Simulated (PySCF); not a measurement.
# Property calculation, with input and output: SnH2F2

The run: property calculation of SnH2F2, SMILES [F][SnH2][F]. Method and program: CCSD/def2-mTZVPP, RHF, core potentials def2-svp (PySCF 2.14.0).

The geometry comes from this level: PBE0-D4/def2-TZVP.

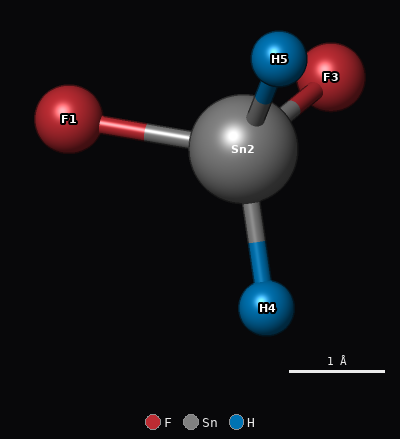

*The structure as given in the input (ball-and-stick view, seen at a tilt; atoms are numbered from 1 in the order of the input). Sticks mark near contacts.*

Bond lengths as drawn: F–Sn 1.91 Å and H–Sn 1.69 Å.

## Input file (calc.py)
```python
# [F][SnH2][F]
from pyscf import gto, cc
from rdkit import Chem

rd = Chem.MolFromMolFile('mol.sdf', removeHs=False, sanitize=False)
xyz = rd.GetConformer().GetPositions()
geom = [(a.GetSymbol(), tuple(x)) for a, x in zip(rd.GetAtoms(), xyz)]
for s, x in geom:
    print('%-2s %12.6f %12.6f %12.6f' % (s, *x))

mol = gto.M(
    atom=geom,
    basis='def2-mtzvpp',
    ecp={'Sn': 'def2-svp'},
    max_memory=1860,
    verbose=3,
)

mf = mol.RHF()
mf.kernel()

mycc = cc.CCSD(mf, frozen=6)
mycc.kernel()
etot = mycc.e_tot
print(f'total energy: {etot:.8f} hartree')
dip = mf.dip_moment()
pop, q = mf.mulliken_pop()
quad = mf.quad_moment()
dm_corr = mycc.make_rdm1(ao_repr=True)
dip_corr = mf.dip_moment(mol, dm_corr)
```

## File mol.sdf
```

     RDKit          3D

  5  4  0  0  0  0  0  0  0  0999 V2000
   -0.3435   -0.3563    1.7414 F   0  0  0  0  0  0  0  0  0  0  0  0
    0.1289   -0.0732   -0.0862 Sn  0  0  0  0  0  4  0  0  0  0  0  0
   -1.2312    1.1107   -0.7124 F   0  0  0  0  0  0  0  0  0  0  0  0
   -0.0874   -1.5471   -0.8891 H   0  0  0  0  0  0  0  0  0  0  0  0
    1.5832    0.7921   -0.0950 H   0  0  0  0  0  0  0  0  0  0  0  0
  2  1  1  0
  3  2  1  0
  4  2  1  0
  5  2  1  0
M  END
$$$$
```

Machine: 1 thread of Arm Neoverse V1, 24 GiB of memory available, shared host.

Command:
```bash
OMP_NUM_THREADS=1 python calc.py
```

## Log
```
F     -0.343500    -0.356300     1.741400
Sn     0.128900    -0.073200    -0.086200
F     -1.231200     1.110700    -0.712400
H     -0.087400    -1.547100    -0.889100
H      1.583200     0.792100    -0.095000
converged SCF energy = -413.520030144027
E(CCSD) = -414.1190519242905  E_corr = -0.5990217802636179
total energy: -414.11905192 hartree
Dipole moment(X, Y, Z, Debye):  2.92550, -1.43805, -1.91777
 ** Mulliken pop  **
pop of  0 F 1s            0.77345
pop of  0 F 2s            1.20021
pop of  0 F 3s            0.59583
pop of  0 F 4s            0.98238
pop of  0 F 5s            0.44299
pop of  0 F 2px           0.76751
pop of  0 F 2py           0.77252
pop of  0 F 2pz           0.69014
pop of  0 F 3px           0.76685
pop of  0 F 3py           0.76947
pop of  0 F 3pz           0.73069
pop of  0 F 4px           0.42432
pop of  0 F 4py           0.42570
pop of  0 F 4pz           0.39903
pop of  0 F 3dxy          0.00007
pop of  0 F 3dyz          0.00069
pop of  0 F 3dz^2         0.00149
pop of  0 F 3dxz          0.00080
pop of  0 F 3dx2-y2       0.00006
pop of  0 F 4dxy         -0.00000
pop of  0 F 4dyz          0.00142
pop of  0 F 4dz^2         0.00263
pop of  0 F 4dxz          0.00190
pop of  0 F 4dx2-y2       0.00013
pop of  1 Sn 4s           0.27349
pop of  1 Sn 5s          -0.74025
pop of  1 Sn 6s           1.48874
pop of  1 Sn 7s           0.96942
pop of  1 Sn 8s           0.73084
pop of  1 Sn 9s           0.25962
pop of  1 Sn 4px         -0.13377
pop of  1 Sn 4py         -0.13424
pop of  1 Sn 4pz         -0.13277
pop of  1 Sn 5px          2.12229
pop of  1 Sn 5py          2.12346
pop of  1 Sn 5pz          2.11974
pop of  1 Sn 6px          0.22540
pop of  1 Sn 6py          0.25245
pop of  1 Sn 6pz          0.17125
pop of  1 Sn 7px          0.20754
pop of  1 Sn 7py          0.26261
pop of  1 Sn 7pz          0.06821
pop of  1 Sn 8px          0.02653
pop of  1 Sn 8py          0.03914
pop of  1 Sn 8pz          0.01373
pop of  1 Sn 4dxy         1.79684
pop of  1 Sn 4dyz         1.80104
pop of  1 Sn 4dz^2        1.80336
pop of  1 Sn 4dxz         1.79863
pop of  1 Sn 4dx2-y2      1.79711
pop of  1 Sn 5dxy         0.21747
pop of  1 Sn 5dyz         0.21363
pop of  1 Sn 5dz^2        0.21394
pop of  1 Sn 5dxz         0.20803
pop of  1 Sn 5dx2-y2      0.21409
pop of  1 Sn 6dxy         0.01550
pop of  1 Sn 6dyz         0.02386
pop of  1 Sn 6dz^2        0.00792
pop of  1 Sn 6dxz         0.00767
pop of  1 Sn 6dx2-y2      0.02962
pop of  2 F 1s            0.77345
pop of  2 F 2s            1.20021
pop of  2 F 3s            0.59583
pop of  2 F 4s            0.98237
pop of  2 F 5s            0.44300
pop of  2 F 2px           0.72820
pop of  2 F 2py           0.74058
pop of  2 F 2pz           0.76138
pop of  2 F 3px           0.74828
pop of  2 F 3py           0.75439
pop of  2 F 3pz           0.76433
pop of  2 F 4px           0.40947
pop of  2 F 4py           0.41363
pop of  2 F 4pz           0.42597
pop of  2 F 3dxy          0.00110
pop of  2 F 3dyz          0.00043
pop of  2 F 3dz^2         0.00039
pop of  2 F 3dxz          0.00056
pop of  2 F 3dx2-y2       0.00063
pop of  2 F 4dxy          0.00188
pop of  2 F 4dyz          0.00119
pop of  2 F 4dz^2         0.00047
pop of  2 F 4dxz          0.00170
pop of  2 F 4dx2-y2       0.00083
pop of  3 H 1s            0.45944
pop of  3 H 2s            0.60175
pop of  3 H 2px           0.00044
pop of  3 H 2py           0.00532
pop of  3 H 2pz           0.00169
pop of  4 H 1s            0.45944
pop of  4 H 2s            0.60175
pop of  4 H 2px           0.00507
pop of  4 H 2py           0.00213
pop of  4 H 2pz           0.00024
 ** Mulliken atomic charges  **
charge of    0F =     -0.75027
charge of    1Sn =      1.63783
charge of    2F =     -0.75028
charge of    3H =     -0.06864
charge of    4H =     -0.06864
Traceless quadrupole moment (Debye*A):

Dipole moment(X, Y, Z, Debye):  2.69149, -1.32303, -1.76437
```

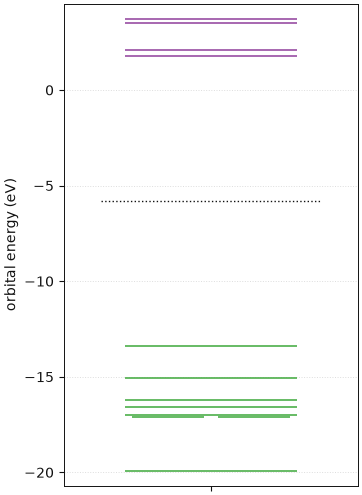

*Orbital energies near the frontier (SCF reference); the dotted line parts filled from empty levels, and levels within 0.02 eV of each other stand side by side.*

Highest filled −13.37 eV, lowest empty 1.76 eV, 15.13 eV apart.

## Key numbers

```csv
quantity,value
outcome,converged
total energy,−414.119052 hartree
SCF energy,−413.520030 hartree
correlation energy,−0.599022 hartree
basis functions,94
T1 diagnostic,0.014
HOMO of the SCF reference,−13.37 eV
LUMO of the SCF reference,1.76 eV
wall time,63 s
peak memory,0.69 GiB
```
